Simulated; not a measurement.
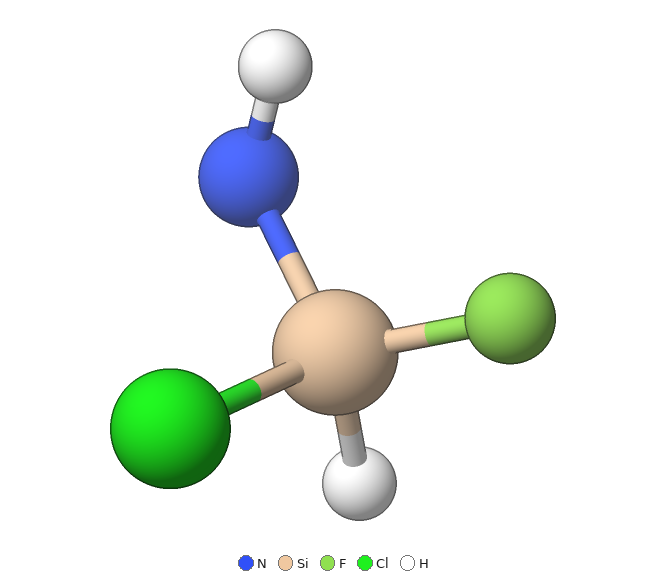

The structure as it stands in the input.

Input file:

```yaml
crystal:
  periodic: [false, false, false]
  atoms:
    - {symbol: N, position_ang: [-1.023899, 0.843182, -0.329031]}
    - {symbol: Si, position_ang: [0.175546, -0.378211, -0.094821]}
    - {symbol: F, position_ang: [1.655869, 0.121918, -0.389902]}
    - {symbol: Cl, position_ang: [0.051606, -0.918728, 1.864394]}
    - {symbol: H, position_ang: [-0.727290, 1.801043, -0.134026]}
    - {symbol: H, position_ang: [-0.089832, -1.533202, -0.962813]}
basis:
  gaussian: {orbitals: "6-31G*"}
magnetization: {spin_polarized: true, initial_magnetization: 1}
hamiltonian: {xc: {name: PBE}}
md: {timestep: 0.5 fs, n_steps: 30, ensemble: nvt_nose_hoover, temperature: 500, initial_velocities: maxwell_boltzmann, seed: 228}
```

It was started with:

```sh
dft run in.yaml --threads 2 --pin off --events-out ev --progress --plain --max-ram 32768MiB --backend cpu
```

Output (its end):

```
mean field -24626.39472545 eV, -905.0033137903 hartree, gradient 1.1e-5 eV, S^2 0.752669; 1 other end points of the search recorded, 0 dependent functions left out
the calculation of the forces begins
reference -24626.39475705 eV, -905.0033149518 hartree; 25, 24 occupied and 47, 48 virtual orbitals, 825 factors
md step    30: t =    15.00 fs  T =   343.3 K  F+E_penalty+E_count = -24626.39472545 eV  E_kin = 0.177474 eV  conserved = -24626.21815874 eV  (34 SCF iters)
Total energy: -24626.39475705 eV, -905.0033149518 hartree
Atom 0 at    -1.046438     0.855719    -0.245946 Å, force     0.328867     0.270854    -0.473793 eV/Å
Atom 1 at     0.189360    -0.397806    -0.124401 Å, force     0.562087     0.506686     0.739311 eV/Å
Atom 2 at     1.692758     0.149416    -0.432001 Å, force    -0.204113    -0.031646     0.033335 eV/Å
Atom 3 at     0.021349    -0.918885     1.881055 Å, force     0.058606     0.104705     0.035193 eV/Å
Atom 4 at    -0.610604     1.808394    -0.399056 Å, force    -0.308335    -0.665702     0.190130 eV/Å
Atom 5 at     0.090629    -1.681557    -0.820646 Å, force    -0.437112    -0.184896    -0.524175 eV/Å
Dipole moment:     0.042915     0.137932    -0.325473 e Å
```

The run converged.

The run behind this (6 atoms in its input) needed 51 s on 2 threads of AMD EPYC 7R13. The host was shared, so the time is rough. The program was a development build.
